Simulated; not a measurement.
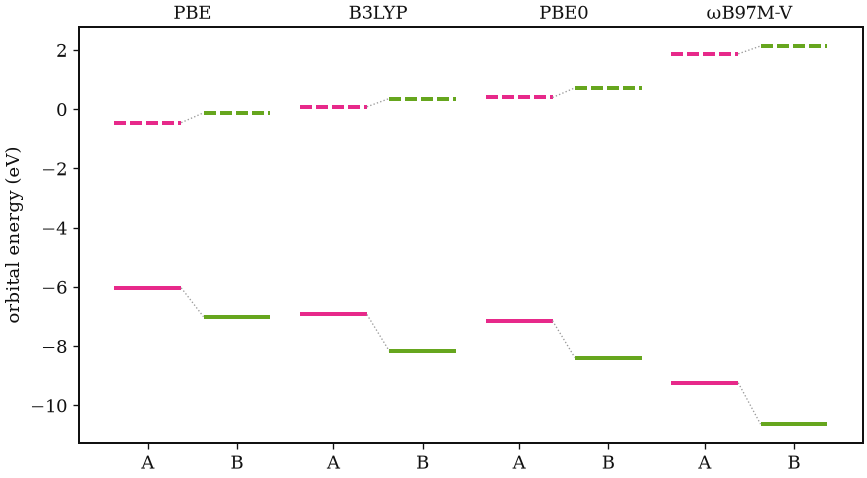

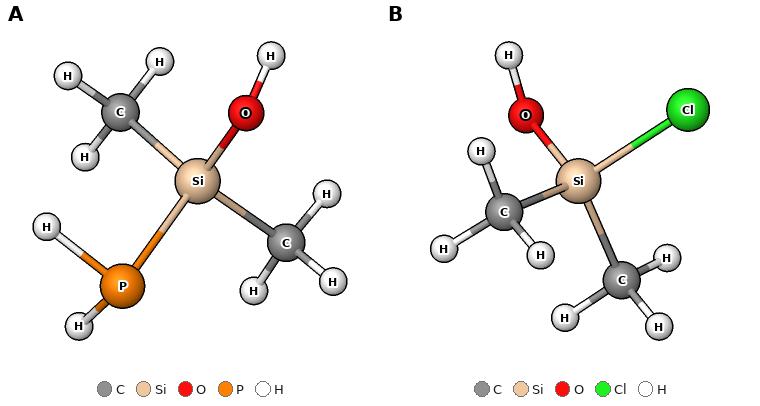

One change: A, C₂H₉OPSi (SMILES C[Si](C)(O)P), becomes B, C₂H₇ClOSi (SMILES C[Si](C)(O)Cl). PH₂ on Si is replaced by Cl. HOMO (solid) and LUMO (dashed) computed in def2-TZVPP at PBE0-D4/def2-TZVP geometries, both minima by their frequencies, gas phase. Empty levels above zero depend strongly on the basis.

**What does the change do to HOMO and LUMO?**

PBE: the HOMO falls by 0.98 eV, the LUMO rises by 0.33 eV, and the separation goes from 5.58 to 6.88 eV. B3LYP: the HOMO falls by 1.23 eV, the LUMO rises by 0.28 eV, and the separation goes from 7.01 to 8.52 eV. PBE0: the HOMO falls by 1.24 eV, the LUMO rises by 0.32 eV, and the separation goes from 7.54 to 9.10 eV. ωB97M-V: the HOMO falls by 1.39 eV, the LUMO rises by 0.26 eV, and the separation goes from 11.11 to 12.77 eV.

**Do the functionals agree on the effect?**

They agree on the direction for both levels; the HOMO shift lies between −1.39 and −0.98 eV and the LUMO shift between 0.26 and 0.33 eV, while the separations themselves differ by up to 5.9 eV between functionals.
